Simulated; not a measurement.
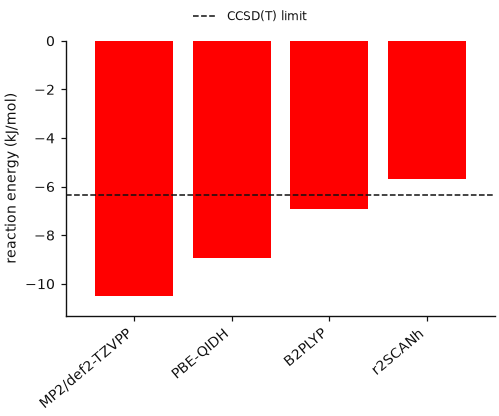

Electronic reaction energy of AlNH₄ ([NH2][AlH2]) + CH₆BNSZn (B[S][Zn][CH2]N) → AlBNH₅S (B[S][AlH][NH2]) + CH₅NZn (N[CH2][ZnH]) (SMILES in brackets) at several levels (functionals in def2-TZVPP unless a basis is named), isolated molecules at PBE0-D4 triple-zeta geometries, minima by their frequencies, no zero-point or thermal terms. The line is frozen-core CCSD(T) at the basis limit (MP2 extrapolated from triple and quadruple zeta, plus CCSD(T) less MP2 in a smaller set). Choice of cores on heavy atoms: Zn/Cu 3s3p. PBE-QIDH and B2PLYP hold a correlation term that converges slowly with the basis, so part of the distance to the limit is basis error. No dispersion term is added to PBE-QIDH and B2PLYP. The distance of MP2/def2-TZVPP to the limit includes basis error.

What do zero-point energy and temperature add?

Answer. Zero-point change 0.6 kJ/mol; at 298.15 K and 1 bar the CCSD(T) limit plus thermal terms gives an enthalpy of reaction of −7.3 and a free energy of −4.6 kJ/mol (harmonic PBE0-D4 modes, ideal gas).

Give the values.

Answer.
```
         level  kJ/mol  less CCSD(T) limit
MP2/def2-TZVPP   −10.5                −4.2
      PBE-QIDH    −9.0                −2.6
        B2PLYP    −6.9                −0.6
       r2SCANh    −5.7                 0.7
 CCSD(T) limit    −6.3                 0.0
```

Caveats: no scalar relativity up to krypton; one conformer of each flexible molecule.
